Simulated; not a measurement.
Run report: GeNH5ClO3, geometry relaxation (part 2 of 2)

GeNH5ClO3, multiplicity 2; UKS PBE/def2-SVP. The input holds or restrains some coordinates. It belongs to a series of runs on one base structure; here: pulled along the bonds that form and break, towards end A.

Geometry of the input (Å):
```
Ge 0.0000  0.0000  0.0000
Cl 0.0000  0.0000  2.4700
O  1.6691  0.0000  -0.5894
H  1.9855  -0.9521  -0.7061
O  -0.8337  1.4443  -0.5894
H  -1.7915  1.2136  -0.8118
O  -0.8337  -1.4443  -0.5894
H  -1.2883  -1.9100  0.1830
N  0.0000  0.0000  4.5000
H  -0.4960  -0.7725  5.0300
H  0.4960  0.7725  5.0300
```

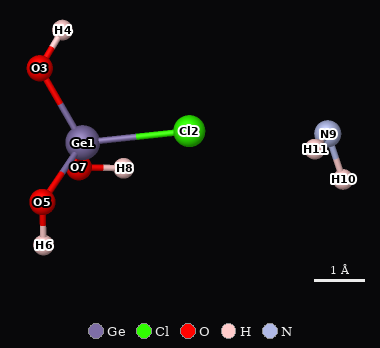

The geometry at step 10 of the log (ball-and-stick view, seen at a tilt; atoms are numbered from 1 in the order of the input).

### Trajectory as extended XYZ, continued
```
11
Properties=species:S:1:pos:R:3:forces:R:3 step=4 energy=-76714.68132
Ge   -0.0057   -0.0042   -0.1518   -0.0676  -0.0615   0.9675
Cl   -0.0074   -0.0055    2.0427   -0.0119  -0.0462  -0.3346
O     1.6742   -0.0029   -0.7118    0.0083  -0.0456  -0.3094
H     1.9877   -0.9308   -0.7341   -0.0294   0.1535   0.0036
O    -0.8364    1.4600   -0.7075    0.0250   0.0166  -0.2872
H    -1.7773    1.2329   -0.8504    0.0905   0.0435  -0.0152
O    -0.8667   -1.4891   -0.6486   -0.0981  -0.1239  -0.1595
H    -1.2666   -1.9027    0.1434    0.0884   0.0700  -0.0462
N     0.0391   -0.0282    4.9183    0.4827  -0.3719  -3.0853
H    -0.5155   -0.7655    5.3203   -0.3606   0.0030   1.6452
H     0.4820    0.7876    5.3065   -0.1275   0.3626   1.6212
11
Properties=species:S:1:pos:R:3:forces:R:3 step=5 energy=-76715.12373
Ge   -0.0120   -0.0037   -0.1750   -0.0363  -0.0045   0.6650
Cl   -0.0153   -0.0189    2.0443    0.0309  -0.0204  -0.6297
O     1.6402    0.0056   -0.8183   -0.0033  -0.2146  -0.0251
H     1.9859   -0.9120   -0.7589   -0.0267   0.2669  -0.0160
O    -0.8107    1.4513   -0.8036   -0.0584  -0.0785  -0.0570
H    -1.7647    1.2457   -0.8889    0.1206   0.0843  -0.0090
O    -0.8787   -1.4858   -0.6792   -0.0569  -0.0263   0.0543
H    -1.2476   -1.9081    0.1231    0.0354  -0.0016  -0.0576
N     0.1865   -0.1327    4.9892    0.3616  -0.3873  -0.5246
H    -0.5719   -0.6941    5.4681    0.4090   1.0823   0.2577
H     0.3956    0.8042    5.4261   -0.7760  -0.7001   0.3420
11
Properties=species:S:1:pos:R:3:forces:R:3 step=6 energy=-76715.18492
Ge   -0.0135   -0.0057   -0.1709   -0.0262   0.0011   0.5707
Cl   -0.0060   -0.0268    2.0457    0.0235  -0.0152  -0.6017
O     1.6338    0.0061   -0.8268   -0.0175  -0.1671  -0.0049
H     1.9885   -0.9059   -0.7553   -0.0057   0.2127  -0.0156
O    -0.8070    1.4504   -0.8042   -0.0349  -0.0780  -0.0266
H    -1.7623    1.2519   -0.8832    0.0892   0.0762  -0.0112
O    -0.8845   -1.4845   -0.6781   -0.0452  -0.0093   0.0556
H    -1.2431   -1.9145    0.1240    0.0208  -0.0151  -0.0393
N     0.1987   -0.1454    4.9875    0.4768  -0.3978  -0.5976
H    -0.5710   -0.6656    5.4705    0.1109   0.7324   0.3140
H     0.3737    0.7914    5.4177   -0.5917  -0.3398   0.3566
11
Properties=species:S:1:pos:R:3:forces:R:3 step=7 energy=-76715.30173
Ge   -0.0241   -0.0318   -0.1453   -0.0088   0.0797   0.2179
Cl    0.0850   -0.0972    2.0562   -0.0208  -0.0229  -0.3967
O     1.5912    0.0069   -0.8693    0.0470  -0.1414   0.0437
H     2.0397   -0.8440   -0.6869    0.0060   0.1399  -0.0269
O    -0.7906    1.4458   -0.7554    0.0044  -0.0466   0.0476
H    -1.7567    1.3057   -0.7841    0.0041   0.0310  -0.0091
O    -0.9521   -1.4726   -0.6551   -0.0321  -0.0355   0.1455
H    -1.2066   -1.9720    0.1473   -0.0023  -0.0021  -0.0678
N     0.2752   -0.2438    4.9802   -0.2108   0.1613   0.2713
H    -0.6485   -0.5246    5.4049    0.2314   0.1000  -0.1366
H     0.2949    0.7790    5.2343   -0.0180  -0.2634  -0.0888
11
Properties=species:S:1:pos:R:3:forces:R:3 step=8 energy=-76715.32164
Ge   -0.0264   -0.0644   -0.1311    0.0516  -0.0837   0.3312
Cl    0.1741   -0.2761    2.0616   -0.0236   0.0485  -0.3873
O     1.5726    0.0050   -0.8937   -0.0311  -0.0666   0.0150
H     2.1233   -0.7580   -0.6261   -0.0878   0.0955   0.0122
O    -0.7894    1.4543   -0.6312    0.0650  -0.0460   0.0222
H    -1.7555    1.3293   -0.6917   -0.0107  -0.0224   0.0050
O    -1.0205   -1.4602   -0.6454    0.0033   0.0343   0.0040
H    -1.2303   -2.0078    0.1376    0.0303   0.0411  -0.0262
N     0.2803   -0.2424    4.9903   -0.0652   0.1308   0.1068
H    -0.7039   -0.4328    5.2947    0.0110  -0.0436  -0.0373
H     0.2829    0.8044    5.0619    0.0573  -0.0879  -0.0456
11
Properties=species:S:1:pos:R:3:forces:R:3 step=9 energy=-76715.28605 accepted=F
Ge   -0.0291   -0.0903   -0.0829    0.0694   0.0647   0.1698
Cl    0.2366   -0.3312    2.0998   -0.0511  -0.0097  -0.4014
O     1.5510    0.0033   -0.8819   -0.1930   0.0988  -0.0206
H     2.1473   -0.6987   -0.5703    0.0982  -0.1278   0.0878
O    -0.7869    1.4477   -0.5304   -0.0311  -0.0722   0.0367
H    -1.7529    1.3251   -0.6167    0.0548  -0.0151   0.0122
O    -1.0551   -1.4491   -0.6339    0.0814   0.1400   0.0037
H    -1.2376   -2.0326    0.1256   -0.0288  -0.0894   0.0785
N     0.2978   -0.2665    5.0224   -1.2513   1.1206  -0.0168
H    -0.7760   -0.3599    5.1243    1.0966  -0.0597  -0.0932
H     0.3122    0.8037    4.8709    0.1548  -1.0503   0.1434
11
Properties=species:S:1:pos:R:3:forces:R:3 step=10 energy=-76715.32876
Ge   -0.0280   -0.0773   -0.1176    0.0461  -0.0382   0.2912
Cl    0.2101   -0.3159    2.0675   -0.0290   0.0356  -0.3660
O     1.5586   -0.0007   -0.9021   -0.0573   0.0005  -0.0014
H     2.1374   -0.7223   -0.5909   -0.0100   0.0056   0.0300
O    -0.7893    1.4514   -0.5864    0.0422  -0.0425   0.0226
H    -1.7545    1.3250   -0.6576   -0.0169  -0.0159   0.0027
O    -1.0421   -1.4535   -0.6428    0.0160   0.0570  -0.0062
H    -1.2314   -2.0199    0.1306    0.0072  -0.0034   0.0087
N     0.2786   -0.2447    4.9966   -0.2399   0.1381   0.1126
H    -0.7410   -0.3959    5.2131    0.2154   0.0146  -0.0690
H     0.3090    0.8054    5.0165    0.0262  -0.1514  -0.0252
11
Properties=species:S:1:pos:R:3:forces:R:3 step=11 energy=-76715.33654
Ge   -0.0351   -0.0888   -0.1081    0.0299  -0.0444   0.3008
Cl    0.2358   -0.3770    2.0666   -0.0281   0.0438  -0.3366
O     1.5460   -0.0174   -0.9000    0.0181  -0.0321   0.0149
H     2.1547   -0.6721   -0.5062   -0.0117   0.0293  -0.0048
O    -0.7930    1.4490   -0.5426    0.0064  -0.0056   0.0088
H    -1.7565    1.3186   -0.6316   -0.0119  -0.0054   0.0027
O    -1.0799   -1.4344   -0.6460   -0.0011   0.0214   0.0089
H    -1.2314   -2.0347    0.1101   -0.0017  -0.0090  -0.0104
N     0.2802   -0.2388    4.9935   -0.0818   0.0295   0.0530
H    -0.7532   -0.3593    5.1245    0.0716   0.0090  -0.0245
H     0.3396    0.8065    4.9667    0.0104  -0.0364  -0.0128
11
Properties=species:S:1:pos:R:3:forces:R:3 step=12 energy=-76715.33755
Ge   -0.0470   -0.1104   -0.0937    0.0304  -0.0302   0.3184
Cl    0.2880   -0.4606    2.0656   -0.0656   0.0385  -0.3459
O     1.5325   -0.0423   -0.8884    0.3174  -0.2691   0.2083
H     2.1796   -0.5914   -0.3867   -0.2720   0.2499  -0.2310
O    -0.8017    1.4436   -0.4703   -0.0446  -0.0141  -0.0049
H    -1.7638    1.3103   -0.5799    0.0189   0.0124   0.0098
O    -1.1358   -1.4099   -0.6574    0.0137  -0.0729   0.1708
H    -1.2317   -2.0684    0.0631    0.0030   0.0799  -0.1427
N     0.2683   -0.2382    4.9913   -0.2640   0.1739   0.0096
H    -0.7851   -0.2791    5.0085    0.2775   0.0122  -0.0098
H     0.4041    0.7979    4.8748   -0.0146  -0.1805   0.0174
11
Properties=species:S:1:pos:R:3:forces:R:3 step=13 energy=-76715.34177
Ge   -0.0409   -0.1035   -0.0825   -0.0094  -0.0366   0.2457
Cl    0.2713   -0.4459    2.0786   -0.0243   0.0397  -0.3197
O     1.5350   -0.0326   -0.8862   -0.1272   0.0890  -0.0515
H     2.1712   -0.6010   -0.4189    0.1426  -0.0987   0.0749
O    -0.8053    1.4439   -0.4689    0.0050  -0.0227   0.0049
H    -1.7685    1.3089   -0.5601    0.0004   0.0019   0.0058
O    -1.1177   -1.4167   -0.6368    0.0348   0.0893  -0.0248
H    -1.2117   -2.0691    0.0825   -0.0182  -0.0713   0.0388
N     0.2458   -0.2532    5.0031   -0.1844   0.1227  -0.0070
H    -0.8050   -0.2483    4.9571    0.1867  -0.0041   0.0122
H     0.4333    0.7693    4.8590   -0.0060  -0.1091   0.0208
11
Properties=species:S:1:pos:R:3:forces:R:3 step=14 energy=-76715.34067 accepted=F
Ge   -0.0532   -0.1191   -0.0720    0.0853   0.0696   0.4038
Cl    0.2914   -0.4536    2.0865   -0.0500   0.0290  -0.3446
O     1.5207   -0.0528   -0.8761    0.0100   0.0169  -0.0937
H     2.1890   -0.5682   -0.3886    0.0184  -0.0305   0.0644
O    -0.8123    1.4294   -0.4624    0.0355  -0.0159   0.0210
H    -1.7785    1.3052   -0.5266   -0.0239  -0.0095   0.0033
O    -1.1616   -1.3840   -0.6402   -0.1383   0.0780  -0.2727
H    -1.1966   -2.1542   -0.0500    0.0670  -0.1438   0.1975
N     0.2238   -0.2482    5.0094   -0.0320  -0.0535   0.0265
H    -0.8146   -0.1595    4.9152    0.0067   0.0016   0.0039
H     0.4993    0.7565    4.9317    0.0212   0.0582  -0.0094
11
Properties=species:S:1:pos:R:3:forces:R:3 step=15 energy=-76715.34495
Ge   -0.0485   -0.1090   -0.0785    0.0389  -0.0348   0.3119
Cl    0.2891   -0.4654    2.0769   -0.0370   0.0453  -0.3182
O     1.5257   -0.0462   -0.8855    0.0624  -0.0434   0.0239
H     2.1805   -0.5826   -0.3961   -0.0456   0.0435  -0.0259
O    -0.8087    1.4416   -0.4568    0.0077  -0.0130   0.0058
H    -1.7735    1.3121   -0.5368   -0.0060  -0.0001   0.0069
O    -1.1473   -1.3963   -0.6376   -0.0391  -0.0896   0.0343
H    -1.1895   -2.1161    0.0244    0.0217   0.0845  -0.0606
N     0.2294   -0.2501    4.9993   -0.0468   0.0325   0.0146
H    -0.8152   -0.1991    4.9401    0.0369  -0.0046   0.0039
H     0.4652    0.7626    4.8773    0.0070  -0.0203   0.0034
```

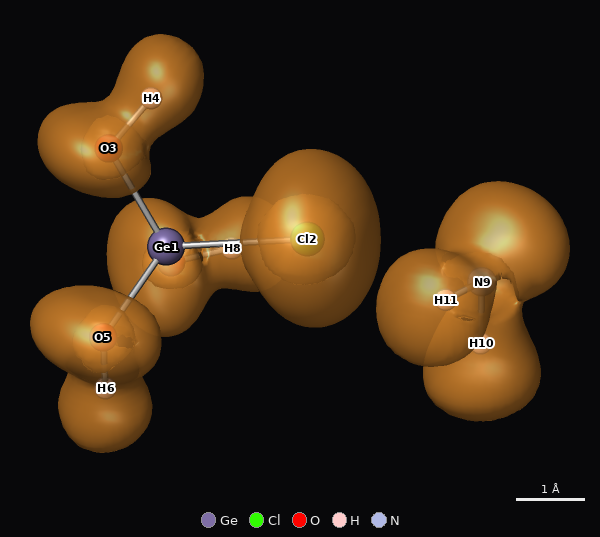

Isosurface of the ELF at 0.75 (orange), seen at an oblique angle. Core shells and regions of very low density are left out. Values along some short contacts: Ge–O (1.77 Å): the ELF peaks at about 0.85 in the valence shell of O, 0.6 Å from its nucleus, and is about 0.35 at the midpoint.

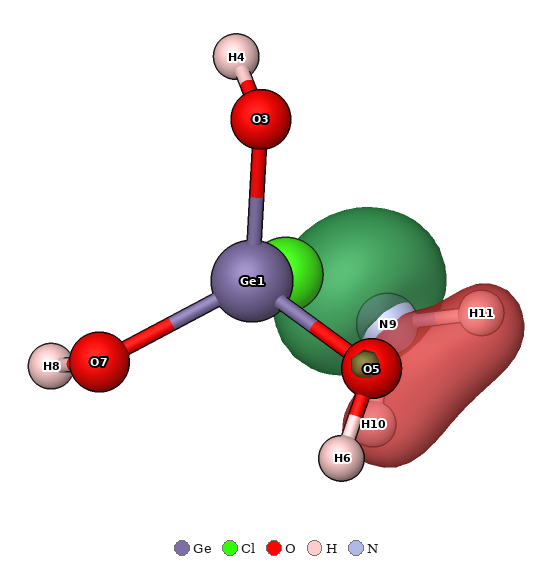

One frontier orbital at ±0.2 Å⁻³ᐟ² (green and red are the two phases), seen at an oblique angle. The HOMO−1 (α), at −7.15 eV.

### Key numbers

| quantity | value |
| --- | --- |
| outcome | converged under the restraints of the input |
| total energy | −76715.3450 eV |
| mean-field energy | −76715.3450 eV |
| ⟨S²⟩ | 0.752 |
| largest force (length of the vector) at the end, held atoms and coordinates included | 0.324 eV/Å |
| wall time | 48 s (CPU time 3 min) |
| peak memory | 0.33 GiB |

Hardware: 4 threads of Arm Neoverse V1. The host was shared with other jobs. The program was a development build.
